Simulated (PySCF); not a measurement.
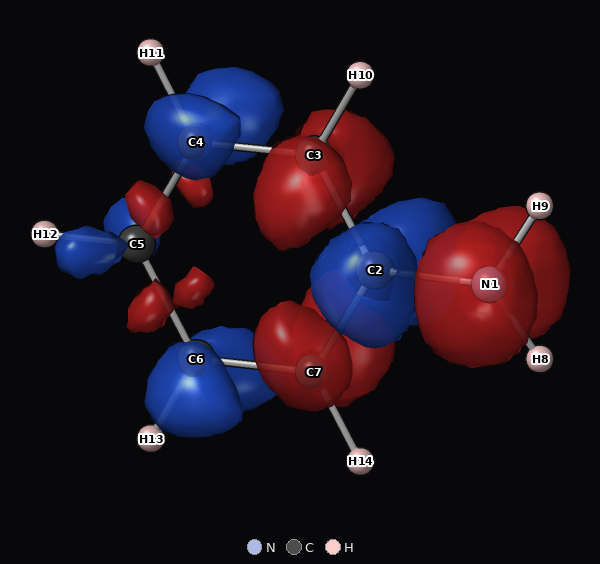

Figure. C₆H₇N, SMILES `Nc1ccccc1`. Unrelaxed difference density of S₂ less the ground state (TDA singlet states), ±0.015 e/Å³; blue: gain, red: loss.

Level of theory: LC-wPBE/cc-pVDZ (PySCF), at a geometry from GFN2-xTB. No frequency check shows the geometry to be a minimum. Without diffuse functions Rydberg states are missing, so the states' numbers hold for this basis only.

Cartesian coordinates (Å):

```
N1      -2.3094   -0.0000   -0.0724
C2      -0.9297    0.0000    0.0007
C3      -0.2191    1.2004    0.0022
C4       1.1617    1.1958    0.0013
C5       1.8606   -0.0000    0.0012
C6       1.1617   -1.1957    0.0013
C7      -0.2190   -1.2004    0.0022
H8      -2.7703   -0.8470    0.2188
H9      -2.7704    0.8469    0.2188
H10     -0.7617    2.1355    0.0022
H11      1.6967    2.1344    0.0046
H12      2.9400    0.0000    0.0027
H13      1.6968   -2.1344    0.0046
H14     -0.7617   -2.1355    0.0022
```

> How does the charge move on excitation?

0.34 e is displaced in all, of which about 0.2 e passes between atoms: N1 (0.13 e) loses electrons and C2 (0.08 e) gains them. The state: 6.29 eV (197 nm), f = 0.162 (bright); the leading pair carries 77 %; hole on N1 (19 %), C5 (15 %) and C3 and C7 (14 % each), electron on C2 (20 %), C5 (16 %) and C3, C4, C6 and C7 (11 % each) (shares are of the whole state, not of the leading pair alone); their centroids lie 0.4 Å apart.

Timing: the PySCF run behind this (14 atoms in its input) took 8.7 min of wall time on one thread of Arm Neoverse V1. The host was shared with other jobs, which can slow a run.
